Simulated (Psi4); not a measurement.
## C₃H₁₀AlO: single-point calculation

C₃H₁₀AlO, multiplicity 2, computed with PBE0/def2-SVP, UKS, dispersion D4 (Psi4 1.11).

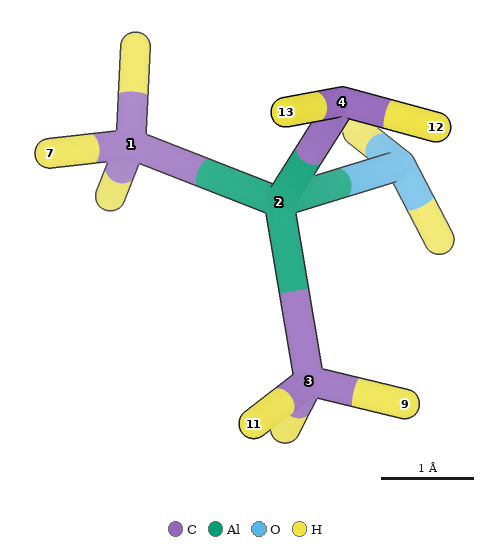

The structure (stick view, seen at a tilt; atoms are numbered from 1 in the order of the input). Sticks mark near contacts. Bond lengths as drawn: Al–C 1.97 to 1.98 Å, Al–O 2.06 Å, C–H 1.10 Å and H–O 0.96 Å.

Input (input.dat)
```
memory 1.6 GB

molecule geom {
  0 2
  C     -1.20560747     1.36647986    -3.23655283
  Al     0.16172276    -0.26556321    -0.16172276
  C      3.21051240     1.23658008     1.39930440
  C     -0.39825978    -3.91388737     0.26934266
  O     -2.39662626     1.28242484     2.31980889
  H     -1.10690708     3.43567327    -3.18749554
  H     -0.13048559     0.78355604    -4.90811007
  H     -3.17324701     0.84206196    -3.62396558
  H      3.48380460     0.64987681     3.36855020
  H      3.22632941     3.30817345     1.35499032
  H      4.91617920     0.63133860     0.39230714
  H     -0.03136945    -4.54520707     2.20566944
  H      0.85814353    -5.01093007    -0.95862027
  H     -1.52848608     2.30907525     3.54811198
  H     -3.55432918     2.36778904     1.42655425
  units au
  symmetry c1
}

set {
  basis def2-SVP
  reference uks
}

energy_value = energy("pbe0-d4")
```

Hardware: 1 thread of AMD EPYC (Zen 5), 32 GiB of memory available, shared host.

Run as:
```bash
psi4 input.dat output.dat -n 1
```

Log
```
Psi4 1.11 release

   => Loading Basis Set <=

    Name: DEF2-SVP
    Role: ORBITAL
    Keyword: BASIS

   => PBE0-D4(BJ,EEQ)ATM: Empirical Dispersion <=

        a1 =       0.400856
        a2 =       5.029288
       alp =      16.000000
        s6 =       1.000000
        s8 =       1.200655
        s9 =       1.000000
        ga =       3.000000
        gc =       2.000000
        wf =       6.000000

         ---------------------------------------------------------
                                   SCF
                              UKS Reference
                        1 Threads,   1525 MiB Core
         ---------------------------------------------------------

  ==> Geometry <==

    Molecular point group: c1
    Full point group: C1

    Geometry (in Bohr), charge = 0, multiplicity = 2:

       Center              X                  Y                   Z               Mass
    ------------   -----------------  -----------------  -----------------  -----------------
         C           -1.074140296469     1.339240575827    -3.388613856822    12.000000000000
         AL           0.293189933531    -0.292802494173    -0.313783786822    26.981538530000
         C            3.341979573531     1.209340795827     1.247243373178    12.000000000000
         C           -0.266792606469    -3.941126654173     0.117281633178    12.000000000000
         O           -2.265159086469     1.255185555827     2.167747863178    15.994914619570
         H           -0.975439906469     3.408433985827    -3.339556566822     1.007825032230
         H            0.000981583531     0.756316755827    -5.060171096822     1.007825032230
         H           -3.041779836469     0.814822675827    -3.776026606822     1.007825032230
         H            3.615271773531     0.622637525827     3.216489173178     1.007825032230
         H            3.357796583531     3.280934165827     1.202929293178     1.007825032230
         H            5.047646373531     0.604099315827     0.240246113178     1.007825032230
         H            0.100097723531    -4.572446354173     2.053608413178     1.007825032230
         H            0.989610703531    -5.038169354173    -1.110681296822     1.007825032230
         H           -1.397018906469     2.281835965827     3.396050953178     1.007825032230
         H           -3.422862006469     2.340549755827     1.274493223178     1.007825032230

  Running in c1 symmetry.

  Rotational constants: A =      0.09881  B =      0.09586  C =      0.08820 [cm^-1]
  Rotational constants: A =   2962.23542  B =   2873.88833  C =   2644.05274 [MHz]
  Nuclear repulsion =  225.923484822922603

  Charge       = 0
  Multiplicity = 2
  Electrons    = 49
  Nalpha       = 25
  Nbeta        = 24

  ==> Algorithm <==

  SCF Algorithm Type is DF.
  DIIS enabled.
  MOM disabled.
  Fractional occupation disabled.
  Guess Type is SAD.
  Energy threshold   = 1.00e-06
  Density threshold  = 1.00e-06
  Integral threshold = 1.00e-12

  ==> Primary Basis <==

  Basis Set: DEF2-SVP
    Blend: DEF2-SVP
    Number of shells: 62
    Number of basis functions: 124
    Number of Cartesian functions: 129
    Spherical Harmonics?: true
    Max angular momentum: 2

  ==> DFT Potential <==

   => LibXC <=

    Version 7.1.2

   => Composite Functional: PBE0-D4BJEEQATM <=

    PBE0-d4bjeeqatm Hyb-GGA Exchange-Correlation Functional

    Deriv               =              1
    GGA                 =           TRUE
    Meta                =          FALSE

    Exchange Hybrid     =           TRUE
    MP2 Hybrid          =          FALSE

   => Exchange Functionals <=

    0.7500   Perdew, Burke & Ernzerhof

   => Exact (HF) Exchange <=

    0.2500               HF

   => Correlation Functionals <=

    1.0000   Perdew, Burke & Ernzerhof

   => LibXC Density Thresholds  <==

    XC_HYB_GGA_XC_PBEH:  1.00E-15

   => Molecular Quadrature <=

    Radial Scheme          =       TREUTLER
    Pruning Scheme         =           NONE
    Nuclear Scheme         =       TREUTLER

    Blocking Scheme        =         OCTREE
    BS radius alpha        =              1
    Pruning alpha          =              1
    Radial Points          =             75
    Spherical Points       =            302
    Total Points           =         322152
    Total Blocks           =           2405
    Max Points             =            256
    Max Functions          =            122
    Weights Tolerance      =       1.00E-15

   => Loading Basis Set <=

    Name: (DEF2-SVP AUX)
    Role: JKFIT
    Keyword: DF_BASIS_SCF

  ==> Integral Setup <==

  DFHelper Memory: AOs need 0.074 GiB; user supplied 0.329 GiB.
  SCF_SUBTYPE=INCORE selected. In-core MEM_DF algorithm will be used.
  Using in-core AOs.

  ==> MemDFJK: Density-Fitted J/K Matrices <==

    J tasked:                   Yes
    K tasked:                   Yes
    wK tasked:                   No
    Memory [MiB]:               337
    Algorithm:                 Core
    Schwarz Cutoff:           1E-12
    Mask sparsity (%):       2.0942
    Fitting Condition:        1E-10

   => Auxiliary Basis Set <=

  Basis Set: (DEF2-SVP AUX)
    Blend: DEF2-UNIVERSAL-JKFIT
    Number of shells: 198
    Number of basis functions: 610
    Number of Cartesian functions: 715
    Spherical Harmonics?: true
    Max angular momentum: 4

  Cached 100.0% of DFT collocation blocks in 0.788 [GiB].

  Minimum eigenvalue in the overlap matrix is 1.1884417158E-02.
  Reciprocal condition number of the overlap matrix is 2.0903118621E-03.
    Using symmetric orthogonalization.

  ==> Pre-Iterations <==

  SCF Guess: Superposition of Atomic Densities via on-the-fly atomic UHF (no occupation information).

   -------------------------
    Irrep   Nso     Nmo
   -------------------------
     A        124     124
   -------------------------
    Total     124     124
   -------------------------

  ==> Iterations <==

                           Total Energy        Delta E     RMS |[F,P]|

   @DF-UKS iter SAD:  -436.29052401666900   -4.36291e+02   0.00000e+00
   @DF-UKS iter   1:  -436.78337220076389   -4.92848e-01   8.78933e-03 DIIS/ADIIS
   @DF-UKS iter   2:  -436.64762149071618    1.35751e-01   9.40018e-03 DIIS/ADIIS
   @DF-UKS iter   3:  -437.38971125301379   -7.42090e-01   6.54690e-04 DIIS/ADIIS
   @DF-UKS iter   4:  -437.39142110003809   -1.70985e-03   4.08455e-04 DIIS/ADIIS
   @DF-UKS iter   5:  -437.39255307104327   -1.13197e-03   3.76159e-05 DIIS
   @DF-UKS iter   6:  -437.39256379139368   -1.07204e-05   2.23946e-05 DIIS
   @DF-UKS iter   7:  -437.39256855268866   -4.76129e-06   5.90716e-06 DIIS
   @DF-UKS iter   8:  -437.39256909634884   -5.43660e-07   1.90713e-06 DIIS
   @DF-UKS iter   9:  -437.39256918721452   -9.08657e-08   6.03669e-07 DIIS
  Energy and wave function converged.

  ==> Post-Iterations <==

   Electrons on quadrature grid:
      Nalpha   =   24.9999392563 ; deviation = -6.074e-05
      Nbeta    =   23.9999460753 ; deviation = -5.392e-05
      Ntotal   =   48.9998853316 ; deviation = -1.147e-04

   @Spin Contamination Metric:   3.661003351E-03
   @S^2 Expected:                7.500000000E-01
   @S^2 Observed:                7.536610034E-01
   @S   Expected:                5.000000000E-01
   @S   Observed:                5.000000000E-01

    Orbital Energies [Eh]
    ---------------------

    Alpha Occupied:

       1A    -56.093139     2A    -19.300087     3A    -10.201405
       4A    -10.185853     5A    -10.177658     6A     -4.123685
       7A     -2.660659     8A     -2.654154     9A     -2.653492
      10A     -1.112578    11A     -0.674602    12A     -0.662635
      13A     -0.645249    14A     -0.630649    15A     -0.517171
      16A     -0.435401    17A     -0.388055    18A     -0.385778
      19A     -0.379405    20A     -0.374074    21A     -0.372187
      22A     -0.339701    23A     -0.278765    24A     -0.258623
      25A     -0.226044

    Alpha Virtual:

      26A      0.007378    27A      0.058721    28A      0.080349
      29A      0.107561    30A      0.118087    31A      0.128280
      32A      0.141536    33A      0.144048    34A      0.164526
      35A      0.169707    36A      0.177270    37A      0.192213
      38A      0.202576    39A      0.228804    40A      0.252573
      41A      0.374260    42A      0.402988    43A      0.411864
      44A      0.424343    45A      0.438805    46A      0.496025
      47A      0.557779    48A      0.559440    49A      0.572196
      50A      0.589423    51A      0.600178    52A      0.606444
      53A      0.626495    54A      0.647777    55A      0.655666
      56A      0.682606    57A      0.697295    58A      0.698993
      59A      0.711266    60A      0.715122    61A      0.722507
      62A      0.735177    63A      0.740730    64A      0.766301
      65A      0.798154    66A      0.815932    67A      0.854045
      68A      0.861660    69A      0.921364    70A      0.928804
      71A      1.000842    72A      1.023123    73A      1.035255
      74A      1.216567    75A      1.251287    76A      1.271728
      77A      1.295251    78A      1.323400    79A      1.356106
      80A      1.399438    81A      1.435173    82A      1.502183
      83A      1.573423    84A      1.579705    85A      1.668169
      86A      1.684279    87A      1.734862    88A      1.784071
      89A      1.802211    90A      1.813329    91A      1.823356
      92A      1.835883    93A      1.872042    94A      1.911937
      95A      1.955846    96A      1.967220    97A      1.972491
      98A      1.986730    99A      2.006096   100A      2.019607
     101A      2.176404   102A      2.202692   103A      2.228698
     104A      2.243789   105A      2.308876   106A      2.335730
     107A      2.445196   108A      2.464154   109A      2.474260
     110A      2.484807   111A      2.496991   112A      2.718287
     113A      2.726474   114A      2.804498   115A      2.872212
     116A      2.936852   117A      2.965348   118A      2.980517
     119A      2.996698   120A      3.003155   121A      3.008816
     122A      3.102071   123A      3.463351   124A      3.777543

    Beta Occupied:

       1A    -56.093142     2A    -19.300114     3A    -10.186292
       4A    -10.185176     5A    -10.177698     6A     -4.123697
       7A     -2.660557     8A     -2.653981     9A     -2.653678
      10A     -1.112611    11A     -0.672503    12A     -0.662336
      13A     -0.630654    14A     -0.607356    15A     -0.516811
      16A     -0.435339    17A     -0.387060    18A     -0.382879
      19A     -0.376856    20A     -0.373654    21A     -0.365859
      22A     -0.334281    23A     -0.264043    24A     -0.252143

    Beta Virtual:

      25A     -0.046012    26A      0.007916    27A      0.063225
      28A      0.080726    29A      0.113015    30A      0.120848
      31A      0.135734    32A      0.143137    33A      0.146184
      34A      0.166131    35A      0.170878    36A      0.181890
      37A      0.196011    38A      0.214639    39A      0.234368
      40A      0.255726    41A      0.375685    42A      0.407437
      43A      0.415889    44A      0.428070    45A      0.443042
      46A      0.518941    47A      0.559752    48A      0.563582
      49A      0.573737    50A      0.590660    51A      0.608074
      52A      0.608698    53A      0.629666    54A      0.658021
      55A      0.685518    56A      0.689154    57A      0.698541
      58A      0.703947    59A      0.715867    60A      0.718938
      61A      0.727557    62A      0.743118    63A      0.752862
      64A      0.774750    65A      0.804251    66A      0.827974
      67A      0.863511    68A      0.867443    69A      0.922799
      70A      0.929625    71A      1.002873    72A      1.023303
      73A      1.036146    74A      1.221133    75A      1.251805
      76A      1.272673    77A      1.306177    78A      1.323635
      79A      1.358483    80A      1.403865    81A      1.451581
      82A      1.502924    83A      1.573609    84A      1.579705
      85A      1.684922    86A      1.697483    87A      1.735098
      88A      1.786283    89A      1.803849    90A      1.815737
      91A      1.825551    92A      1.836129    93A      1.875489
      94A      1.913641    95A      1.972960    96A      1.973879
      97A      1.981957    98A      1.992581    99A      2.019773
     100A      2.027251   101A      2.176459   102A      2.220841
     103A      2.260004   104A      2.279234   105A      2.315070
     106A      2.337693   107A      2.458827   108A      2.466630
     109A      2.475432   110A      2.485706   111A      2.498014
     112A      2.719045   113A      2.726589   114A      2.819889
     115A      2.872617   116A      2.936882   117A      2.966623
     118A      2.987734   119A      2.997822   120A      3.008387
     121A      3.009452   122A      3.102322   123A      3.463340
     124A      3.777548

    Final Occupation by Irrep:
              A
    DOCC [    24 ]
    SOCC [     1 ]
    NA   [    25 ]
    NB   [    24 ]

  @DF-UKS Final Energy:  -437.39256918721452

   => Energetics <=

    Nuclear Repulsion Energy =            225.9234848229226031
    One-Electron Energy =               -1050.1818755327813051
    Two-Electron Energy =                 422.4059232482787820
    DFT Exchange-Correlation Energy =     -35.5315408898644165
    Empirical Dispersion Energy =          -0.0085608357701666
    VV10 Nonlocal Energy =                  0.0000000000000000
    Total Energy =                       -437.3925691872145194

  UHF NO Occupations:
  HONO-2 :   23  A 1.9996426
  HONO-1 :   24  A 1.9989379
  HONO-0 :   25  A 1.0000000
  LUNO+0 :   26  A 0.0010621
  LUNO+1 :   27  A 0.0003574
  LUNO+2 :   28  A 0.0003226
  LUNO+3 :   29  A 0.0000842

Computation Completed

Properties will be evaluated at   0.000000,   0.000000,   0.000000 [a0]

Properties computed using the SCF density matrix

 Multipole Moments:

 ------------------------------------------------------------------------------------
     Multipole            Electronic (a.u.)      Nuclear  (a.u.)        Total (a.u.)
 ------------------------------------------------------------------------------------

 L = 1.  Multiply by 2.5417464519 to convert [e a0] to [Debye]
 Dipole X            :         -2.5309989            1.9707806           -0.5602184
 Dipole Y            :         -1.1748814            2.3787948            1.2039134
 Dipole Z            :          1.6958907           -0.7843578            0.9115329
 Magnitude           :                                                    1.6106347

 ------------------------------------------------------------------------------------

	total time  =         13 seconds =       0.22 minutes

    Psi4 run time: 0:00:13.30
```

Results in brief

| quantity | value |
| --- | --- |
| outcome | converged |
| total energy | −437.392569 hartree |
| dispersion energy | −0.008561 hartree |
| basis functions | 124 |
| ⟨S²⟩ | 0.754 |
| dipole moment | 4.09 D |
| wall time | 14 s |
| peak memory | 1.1 GiB |
